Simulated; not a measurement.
**Run report: SbOs2I5, geometry relaxation**

System: SbOs2I5 (P6/mmm, 8 atoms in the cell).
Method: DFT PBE, scalar-relativistic, plane waves, PAW, no spin polarisation.

The structure was made by a generator, so it may or may not be a known phase.

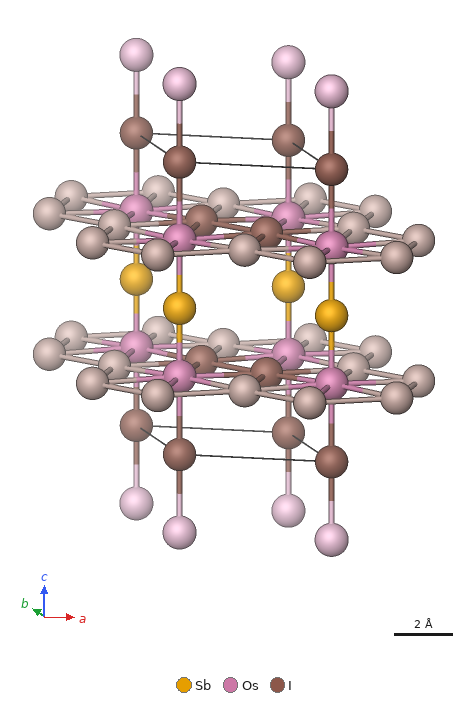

Fig. 1: The input geometry (ball-and-stick view of the cell of the calculation, seen slightly off an axis; neighbours outside the cell are drawn fainter). An atom can appear more than once, as a periodic image. Near neighbours in the periodic cell (some may lie outside the picture): Sb has 2 Os at 2.42 Å; Os has 7 I at 2.77 to 3.16 Å and 1 Sb at 2.42 Å; I has 3 I at 3.15 Å and 3 Os at 3.16 Å; I has 2 Os at 2.77 Å.

Input:
```yaml
crystal:
  lattice:
    - [5.4632523093, 0.0, 0.0]
    - [-2.7316261546, 4.7313152871, 0.0]
    - [0.0, 0.0, 10.3930158485]
  atoms:
    - { symbol: Sb, position: [0.0, 0.0, 0.5] }
    - { symbol: Os, position: [0.0, 0.0, 0.7332199299] }
    - { symbol: Os, position: [0.0, 0.0, 0.2667800701] }
    - { symbol: I, position: [0.3333333333, 0.6666666667, 0.2597000345] }
    - { symbol: I, position: [0.6666666667, 0.3333333333, 0.2597000345] }
    - { symbol: I, position: [0.6666666667, 0.3333333333, 0.7402999655] }
    - { symbol: I, position: [0.3333333333, 0.6666666667, 0.7402999655] }
    - { symbol: I, position: [0.0, 0.0, 0.0] }
basis:
  ecutwfc: 420
kpoints:
  mp_grid: { grid: [6, 6, 2] }
hamiltonian:
  xc: pbe
scf:
  occupations: { method: gaussian, width: 0.1 }
  lower_state_search: "off"
output:
  forces: true
  stress: true
  eigenvalues: true
relax:
  adjacent_minimum: "off"
  f_tol: 0.04
  max_steps: 70
  cell: { stress_tol: 0.4 }
```

Run on 1 thread of AMD EPYC (Zen 3), 24 GiB of memory available, shared host.

Command:
```bash
dft run input.yaml --threads 1 --pin off --max-ram 2560MiB --backend cpu --events-out ev --progress --plain --runs-dir out
```

Log:
```
Engine: dft, x86_64-unknown-linux-gnu
Pseudopotentials: kind: paw
Pseudopotential: Sb, paw, valence charge 15, recommended cutoff 420 eV (normal), Sb.paw
Pseudopotential: Os, paw, valence charge 16, recommended cutoff 420 eV (normal), Os.paw
Pseudopotential: I, paw, valence charge 17, recommended cutoff 420 eV (normal), I.paw
Functional definition: PBE
  parameter kappa = 0.804
  parameter beta = 0.06672455060314922
  exchange = pbe_x(kappa = kappa, mu = beta*pi^2/3)
  correlation = pbe_c(beta = beta)
Crystal: 8 atoms, lattice volume = 268.643 Å³
Basis set: ecut = 420 eV, 5261 PW (Γ), exchange–correlation on 80×80×144 points (8 copies of the dense FFT grid, shifted against one another)
Bands: 80, of which v1, the nominal top of the filled ones, is band 66 counted from 1 (65 counted from 0)
Symmetry: 24 space group operations
Space group: P6/mmm (ITA 191), of the structure as read, at distance tolerance 6.5e-5 Å
k-points: 14 of 72
Non-local potential: Sb, projectors of the file, l = 0: 2, l = 1: 2, l = 2: 2, l = 3: 2
Non-local potential: Os, projectors of the file, l = 0: 3, l = 1: 2, l = 2: 2, l = 3: 1
Non-local potential: I, projectors of the file, l = 0: 2, l = 1: 2, l = 2: 2, l = 3: 2
PAW form: soft (Blöchl's): semilocal exchange-correlation on the pseudo side does not see the compensation charge
PAW one-centre angular grid: Sb, 590 points (default); XC on 64 Gauss nodes
PAW one-centre angular grid: Os, 590 points (default); XC on 64 Gauss nodes
PAW one-centre angular grid: I, 590 points (default); XC on 64 Gauss nodes
Initial density: superposition of atomic densities (neutral atoms: chi_scale 0, normalization atom), corrected by the library's trained network
Initial wavefunctions: pseudopotential atomic-orbital guess
Functional: x = pbe(κ = 0.804, μ = 0.2195149727645171), c = pbe(β = 0.06672455060314922)
SCF iter   1: F=—  HF=-66811.460932 eV  |F-HF|=—  |Δ(HF+E_count)|=         —  Δρ=4.15e-3  dr2=1.60e-1  ethr=1.77e-3  ⟨swp⟩=8.1  Hψ=4607  notcnv=0  defer=13
preconditioner: auto → LDOS  [metal: Δε(μ)=0.041 eV  Ē_g=8.273 eV  σ=0.100 eV  W_gap=0.22  n_scr=68 (ndim 8)  ℏωp=17.0 eV  f_vac=0.141  D(μ)=4.83/eV (n_scr^D=34)  β→1.0]
SCF iter   2: F=—  HF=-66811.475300 eV  |F-HF|=—  |Δ(HF+E_count)|=   1.44e-2  Δρ=4.19e-3  dr2=2.64e-1  ethr=1.21e-4  ⟨swp⟩=3.0  Hψ=2172  notcnv=0  defer=92
SCF iter   3: F=—  HF=-66811.443568 eV  |F-HF|=—  |Δ(HF+E_count)|=   3.17e-2  Δρ=1.85e-3  dr2=4.83e-2  ethr=1.21e-4  ⟨swp⟩=2.4  Hψ=1860  notcnv=0  defer=92
SCF iter   4: F=—  HF=-66811.436623 eV  |F-HF|=—  |Δ(HF+E_count)|=   6.95e-3  Δρ=3.73e-4  dr2=1.41e-3  ethr=3.66e-5  ⟨swp⟩=2.0  Hψ=1290  notcnv=0  defer=92
SCF iter   5: F=—  HF=-66811.436419 eV  |F-HF|=—  |Δ(HF+E_count)|=   2.04e-4  Δρ=7.27e-5  dr2=2.67e-5  ethr=1.07e-6  ⟨swp⟩=2.1  Hψ=1413  notcnv=0  defer=92
SCF iter   6: F=—  HF=-66811.436583 eV  |F-HF|=—  |Δ(HF+E_count)|=   1.64e-4  Δρ=1.62e-5  dr2=6.79e-7  ethr=2.02e-8  ⟨swp⟩=2.0  Hψ=1481  notcnv=0  defer=92
SCF iter   7: F=-66811.436583 eV  HF=-66811.436583 eV  |F-HF|=2.40e-8  |Δ(HF+E_count)|=   1.36e-7  Δρ=4.52e-6  dr2=3.46e-8  ethr=7.58e-11  ⟨swp⟩=13.9  Hψ=5806  notcnv=0
SCF 1 converged in 7 iterations: F = -66811.436583 eV  dr2 = 3.46e-8
  greatest PAW one-centre occupation: 1.000 electrons in one spin orbital (limit 2), on the Os atom at site 2 (counted from 0), in its partial waves of l = 0
relax step   1: F+E_penalty+E_count = -66811.43658306 eV  Δ(F+E_penalty+E_count) = +0.000e0 eV  max|allowed force component| = 3.005e-2 eV/Å  Δτ_max = 0.0000 Å  P = -0.273 GPa  Ω = 268.643 Å³  (7 SCF iters, dr2 threshold 1.00e-7 eV, accepted)
Initial density: handed on by an earlier stage of this run
Initial wavefunctions: pseudopotential atomic-orbital guess (no wavefunctions were taken with the density)
iter 1 solved again at ethr=2.69e-7 eV; its pass at ethr=3.10e-3 eV (dr2=3.55e-4 eV) is discarded
SCF iter   1: F=—  HF=-66811.436424 eV  |F-HF|=—  |Δ(HF+E_count)|=         —  Δρ=4.39e-6  dr2=2.91e-8  ethr=2.69e-7  ⟨swp⟩=3.9  Hψ=7487  notcnv=0
eigensolver tolerance schedule: the retry pair's looser diagonalisation over-reported the residual by 12220.77 of it (diagonalisation noise at an unbounded share of the residual, at the tolerance the schedule requests for it); recorded, not acted on — ethr = c·dr2/N_el stays at c = 1.0e-1
preconditioner: auto → LDOS  [metal: Δε(μ)=0.066 eV  Ē_g=8.272 eV  σ=0.100 eV  W_gap=0.34  n_scr=68 (ndim 8)  ℏωp=17.0 eV  f_vac=0.142  D(μ)=4.04/eV (n_scr^D=22)  β→1.0]
SCF iter   2: F=—  HF=-66811.436583 eV  |F-HF|=—  |Δ(HF+E_count)|=   1.59e-4  Δρ=2.10e-6  dr2=9.98e-9  ethr=2.20e-11  ⟨swp⟩=3.7  Hψ=2579  notcnv=0
SCF iter   3: F=-66811.436583 eV  HF=-66811.436583 eV  |F-HF|=1.31e-9  |Δ(HF+E_count)|=   1.43e-9  Δρ=9.85e-7  dr2=2.27e-9  ethr=3.88e-12  ⟨swp⟩=10.0  Hψ=4814  notcnv=0
SCF 2 converged in 3 iterations: F = -66811.436583 eV  dr2 = 2.27e-9
relax step   2: F+E_penalty+E_count = -66811.43658307 eV  Δ(F+E_penalty+E_count) = -1.263e-8 eV  max|allowed force component| = 3.003e-2 eV/Å  Δτ_max = 0.0000 Å  P = -0.273 GPa  Ω = 268.643 Å³  stress off target by 3.51e-1 GPa  SCF on the basis re-selected at this cell (its energy is not comparable with the rows above)  (3 SCF iters)
```

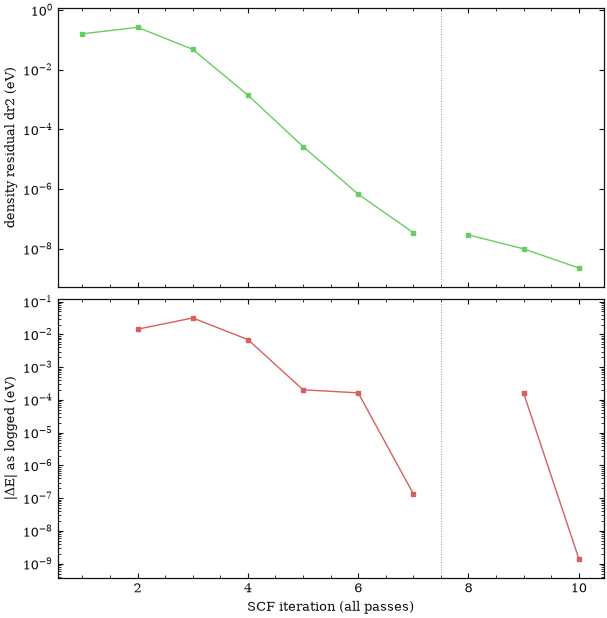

Fig. 2: Convergence of the self-consistent field: density residual dr2 and size of the energy change against the SCF iteration. The dotted lines part the SCF passes of the relaxation: geometry steps, rejected trials and re-solves on a re-selected basis. The passes take 7 and 3 iterations.

```
basis re-selected at this cell: Δ(F+E_penalty+E_count) = -1.263e-8 eV, ΔP = -0.000 GPa vs the last step (what re-selecting the basis moved, of the pressure what is left beyond the Pulay correction that the steps carried, after the strain that the cell walked since its last selection, with what the two solves' SCF thresholds leave and, on support functions, any second-order correction that the steps lacked; it is no measure of the basis error at this ecutwfc). This SCF's stress stands 3.51e-1 GPa from its target on what of the cell is left free (relax.cell.stress_tol is 4.00e-1 GPa) and its largest allowed force component is 3.00e-2 eV/Å (relax.f_tol is 4.00e-2 eV/Å): within both
SCF converged after 3 iterations
Free energy (F): -66811.436583 eV
Harris-Foulkes:  -66811.436583 eV  (|F-HF|=1.31e-9)
Internal energy: -66811.416376 eV  (E = F + TS)
E sigma→0 (E₀):  -66811.426480 eV
Entropy (-TS):   -0.020207 eV (-2.526 meV/atom)
Fermi energy:    8.532209 eV
--- Per-component energies (eV) ---
  E_band       = -2606.374641
  E_kinetic    = 2281.241275
  E_local      = -15786.950275  (includes V_loc(G=0)·N_el)
  E_nonlocal   = -102.061994
  E_hartree    = 7643.134344
  E_xc         = -1308.376004
  E_vxc        = -1301.640477  (∫ρ·V_xc dr)
  E_paw        = -46672.789904  (= ΣΔE_a)
  E_vpaw       = -2983.230108  (= ΣTr[D̂ρ^β])
  E_aug_tail   = -0.000217  (compensation charges beyond the density's cutoff)
  E_ewald      = -12865.613602
  E_smearing   = -0.020207  (= −TS)
  E_closure    = 0.000000  (closes the sum)
  Σ components = -66811.436583   (vs F -66811.436583, Δ=0.00e0)
--- Forces (eV/Å), atoms counted from 1 ---
  atom   1  Sb     0.00000000     0.00000000     0.00000000
  atom   2  Os     0.00000000     0.00000000     0.03002716
  atom   3  Os     0.00000000     0.00000000    -0.03002716
  atom   4  I     -0.00000000    -0.00000000     0.01249736
  atom   5  I     -0.00000000     0.00000000     0.01249736
  atom   6  I     -0.00000000     0.00000000    -0.01249736
  atom   7  I      0.00000000    -0.00000000    -0.01249736
  atom   8  I      0.00000000    -0.00000000     0.00000000
  max |Σ_I F_I| component: 1.85e-17 eV/Å
--- Stress (GPa, compression-positive) ---
       -0.351144       0.000000       0.000000
        0.000000      -0.351144       0.000000
        0.000000       0.000000      -0.115714
  P = ⅓ Tr σ = -0.2727 GPa (-2.727 kbar)
--- Band table (eV; the first three rows and the last of 14) ---
  k-point 0: bands = ["-76.9965", "-76.9963", "-37.4980", "-37.4980", "-37.4980", "-37.4980", "-37.4857", "-37.4857", "-37.4857", "-37.4857", "-37.2767", "-37.2767", "-37.2767", "-37.2767", "-37.2708", "-37.2708", "-37.2708", "-37.2708", "-37.2073", "-37.2072", "-37.1927", "-37.1927", "-36.6233", "-36.5810", "-36.4240", "-36.4240", "-36.4219", "-36.4219", "-36.3281", "-36.2957", "-36.2957", "-36.1500", "-36.1500", "-20.7786", "-20.7786", "-20.6073", "-20.5692", "-20.5692", "-6.0448", "-5.9754", "-3.9418", "-3.4855", "-3.4679", "-1.0299", "2.9632", "2.9632", "2.9989", "2.9989", "3.1840", "4.4056", "4.8153", "5.5768", "5.5768", "5.6059", "5.6059", "6.2571", "6.2571", "6.8944", "7.0107", "7.0107", "7.1228", "7.1942", "7.8062", "7.8466", "7.8466", "7.9783", "8.7953", "8.7953", "8.7999", "8.7999", "9.5812", "10.1409", "10.1409", "12.5307", "13.0932", "13.0932", "14.8313", "14.9660", "14.9660", "15.2086"]
  k-point 1: bands = ["-76.9965", "-76.9963", "-37.4980", "-37.4980", "-37.4980", "-37.4980", "-37.4857", "-37.4857", "-37.4857", "-37.4857", "-37.2767", "-37.2767", "-37.2767", "-37.2767", "-37.2708", "-37.2708", "-37.2708", "-37.2708", "-37.2073", "-37.2072", "-37.1927", "-37.1927", "-36.6138", "-36.5917", "-36.4237", "-36.4237", "-36.4222", "-36.4222", "-36.3269", "-36.2957", "-36.2957", "-36.1500", "-36.1500", "-20.7786", "-20.7786", "-20.6073", "-20.5692", "-20.5692", "-6.0118", "-6.0084", "-3.9395", "-3.4811", "-3.4723", "-1.0698", "2.9729", "2.9729", "2.9890", "2.9890", "3.6407", "4.0998", "5.3867", "5.5974", "5.5974", "5.5977", "5.5977", "5.6241", "6.4665", "6.4665", "6.5806", "6.5806", "6.9791", "7.1009", "7.8942", "7.9613", "8.1692", "8.1692", "8.7967", "8.7967", "8.7985", "8.7985", "9.9969", "9.9969", "11.7253", "12.0600", "13.4371", "13.4371", "13.8334", "13.9428", "13.9428", "14.3674"]
  k-point 2: bands = ["-76.9965", "-76.9963", "-37.4995", "-37.4995", "-37.4983", "-37.4983", "-37.4853", "-37.4853", "-37.4840", "-37.4840", "-37.2768", "-37.2768", "-37.2764", "-37.2764", "-37.2711", "-37.2711", "-37.2707", "-37.2707", "-37.2065", "-37.2065", "-37.1935", "-37.1935", "-36.6233", "-36.5810", "-36.4241", "-36.4241", "-36.4221", "-36.4220", "-36.3281", "-36.2957", "-36.2957", "-36.1500", "-36.1500", "-20.7786", "-20.7785", "-20.6073", "-20.5692", "-20.5692", "-5.9191", "-5.8540", "-3.9452", "-3.7094", "-3.6913", "-1.0269", "2.9307", "2.9945", "3.0181", "3.2788", "3.4363", "4.4911", "4.5042", "5.3296", "5.5495", "5.5931", "5.6868", "5.9783", "6.1817", "6.6863", "6.7184", "6.9975", "7.0346", "7.1417", "7.4137", "7.6362", "8.3341", "8.4786", "9.0155", "9.0653", "9.0800", "9.4225", "9.7785", "10.0972", "10.2935", "12.9384", "13.4241", "13.6608", "14.1378", "14.7881", "14.8031", "14.9731"]
  k-point 13: bands = ["-76.9965", "-76.9963", "-37.5046", "-37.5046", "-37.4918", "-37.4918", "-37.4918", "-37.4918", "-37.4781", "-37.4781", "-37.2772", "-37.2772", "-37.2737", "-37.2737", "-37.2737", "-37.2737", "-37.2702", "-37.2702", "-37.2001", "-37.2001", "-37.2001", "-37.2001", "-36.6138", "-36.5916", "-36.4242", "-36.4242", "-36.4227", "-36.4227", "-36.3269", "-36.2957", "-36.2957", "-36.1500", "-36.1500", "-20.7785", "-20.7785", "-20.6073", "-20.5692", "-20.5692", "-4.9182", "-4.9182", "-4.9061", "-4.9061", "-3.9762", "-1.1695", "1.9715", "2.1772", "4.2812", "4.6371", "4.6371", "4.7094", "4.7805", "4.7805", "5.1046", "5.1046", "5.1896", "5.1896", "6.9547", "6.9547", "7.0923", "7.0923", "7.8352", "7.8352", "7.8466", "7.8466", "8.0296", "8.0296", "8.6954", "8.7016", "8.7064", "8.7607", "9.4019", "9.4019", "11.5211", "12.3680", "13.8847", "14.7509", "14.8989", "14.8989", "15.1529", "15.1529"]
--- Relaxed structure (1 steps of the walk, 1 accepted, 1 SCFs on fresh bases) ---
  F+E_penalty+E_count = -66811.43658307 eV   max|allowed force component| = 3.003e-2 eV/Å   (the final SCF, on the basis selected at the relaxed cell)
  cell:  # Å, volume = 268.6425 Å³
    - [5.463252309278176, -2.8867535676078533e-11, 0.0]
    - [-2.731626154614088, 4.7313152871333335, 0.0]
    - [0.0, 0.0, 10.3930158485]
  atoms:
    - { symbol: Sb, position: [0.0, 0.0, 0.49999999999999994] }
    - { symbol: Os, position: [0.0, 0.0, 0.7332199298999998] }
    - { symbol: Os, position: [0.0, 0.0, 0.2667800701] }
    - { symbol: I, position: [0.3333333333333333, 0.6666666666666667, 0.25970003449999995] }
    - { symbol: I, position: [0.6666666666666667, 0.3333333333333333, 0.25970003449999995] }
    - { symbol: I, position: [0.6666666666666667, 0.3333333333333333, 0.7402999654999999] }
    - { symbol: I, position: [0.3333333333333333, 0.6666666666666667, 0.7402999654999999] }
    - { symbol: I, position: [0.0, 0.0, 0.0] }
```

Trajectory as extended XYZ (Å, eV, eV/Å), 2 frames, from step=1 to step=2:
```
8
Lattice="5.4633 0.0000 0.0000 -2.7316 4.7313 0.0000 0.0000 0.0000 10.3930" Properties=species:S:1:pos:R:3:forces:R:3 step=1 energy=-66811.43658 pressure_GPa=-0.27
Sb    0.0000    0.0000    5.1965    0.0000   0.0000   0.0000
Os    0.0000    0.0000    7.6204    0.0000   0.0000   0.0301
Os    0.0000    0.0000    2.7726    0.0000   0.0000  -0.0301
I     0.0000    3.1542    2.6991    0.0000   0.0000   0.0125
I     2.7316    1.5771    2.6991    0.0000   0.0000   0.0125
I     2.7316    1.5771    7.6939    0.0000   0.0000  -0.0125
I     0.0000    3.1542    7.6939    0.0000   0.0000  -0.0125
I     0.0000    0.0000    0.0000    0.0000   0.0000   0.0000
8
Lattice="5.4633 0.0000 0.0000 -2.7316 4.7313 0.0000 0.0000 0.0000 10.3930" Properties=species:S:1:pos:R:3:forces:R:3 step=2 energy=-66811.43658 pressure_GPa=-0.27
Sb    0.0000    0.0000    5.1965    0.0000   0.0000   0.0000
Os    0.0000    0.0000    7.6204    0.0000   0.0000   0.0300
Os    0.0000    0.0000    2.7726    0.0000   0.0000  -0.0300
I     0.0000    3.1542    2.6991    0.0000   0.0000   0.0125
I     2.7316    1.5771    2.6991    0.0000   0.0000   0.0125
I     2.7316    1.5771    7.6939    0.0000   0.0000  -0.0125
I     0.0000    3.1542    7.6939    0.0000   0.0000  -0.0125
I     0.0000    0.0000    0.0000    0.0000   0.0000   0.0000
```

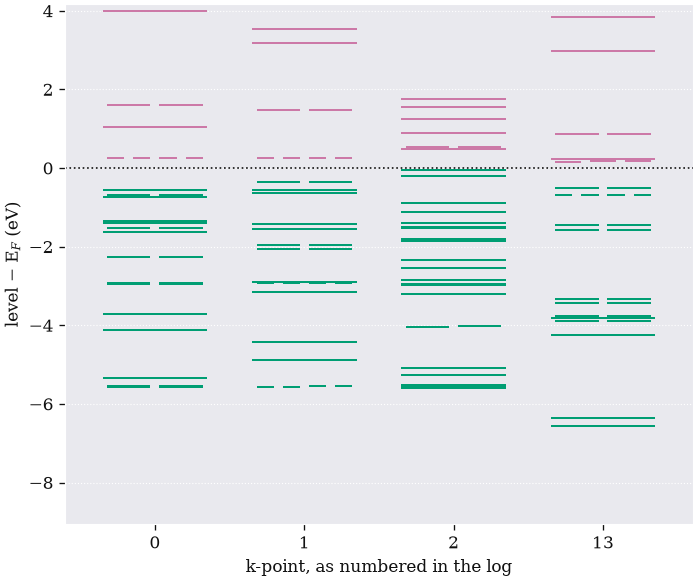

Fig. 3: Kohn–Sham levels near the Fermi level (dotted) at the few k-points that the log prints; levels within 0.02 eV of each other stand side by side. The system is metallic on the full mesh.

Key numbers:

| quantity | value |
| --- | --- |
| outcome | converged |
| space group (tolerance 0.01 Å) | P6/mmm (191) |
| electrons treated | 132 |
| free energy | −66811.4366 eV |
| Fermi energy | 8.532 eV |
| gap on the k-point mesh | none (metallic) |
| pressure | −0.27 GPa |
| final volume | 268.64 Å³ |
| largest force (length of the vector) at the end | 0.030 eV/Å |
| final cell | a = 5.463 Å, b = 5.463 Å, c = 10.393 Å, α = 90.00°, β = 90.00°, γ = 120.00° |
| wall time | 25 s |
| peak memory | 0.71 GiB |

Notes:

Spin–orbit coupling is left out, which matters for Os.
